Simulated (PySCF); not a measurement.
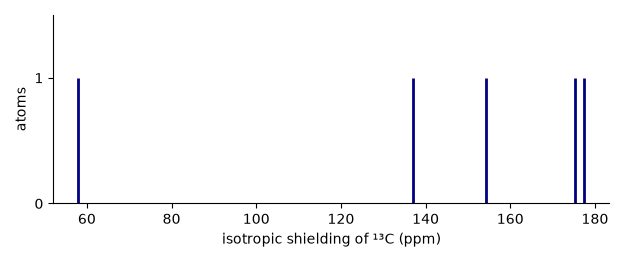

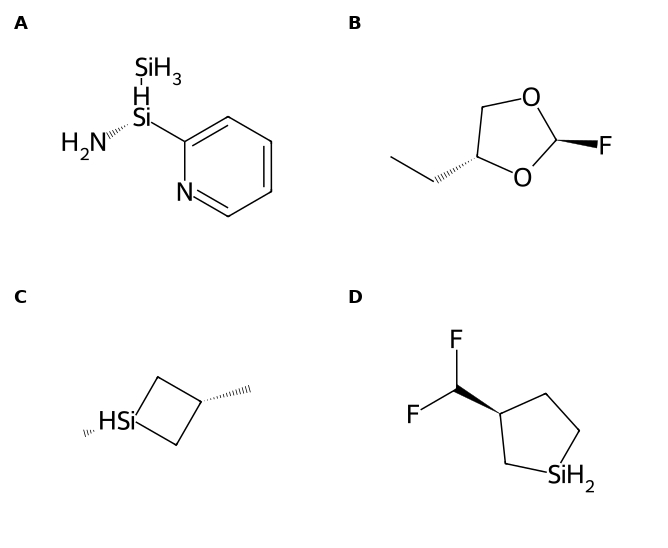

The sticks are computed shieldings of one of the molecules, for one fixed geometry (GFN2-xTB) with near-equal lines merged to their mean. Low shielding means a high chemical shift. Method: GIAO PBE0/pcSseg-1 NMR shielding, non-relativistic, gas phase (PySCF 2.14.0).

**Match the spectrum to a structure.**

D, `FC(F)[C@H]1CC[SiH2]C1`. Its 5 C atoms give lines at 58.0, 136.9, 154.3, 175.3, 177.5 ppm.

The geometry is semi-empirical. Around Si such bond lengths and angles can be off by a tenth of an ångström or more and by several degrees, and values that hang on the shape move with them.

Timing: 4 timed runs behind this (PBE0/pcSseg-1 NMR shielding; inputs of 17 to 19 atoms) needed 22 to 62 s of wall time each, on one thread of various Arm Neoverse and Intel Xeon processors. The hosts were shared with other jobs.
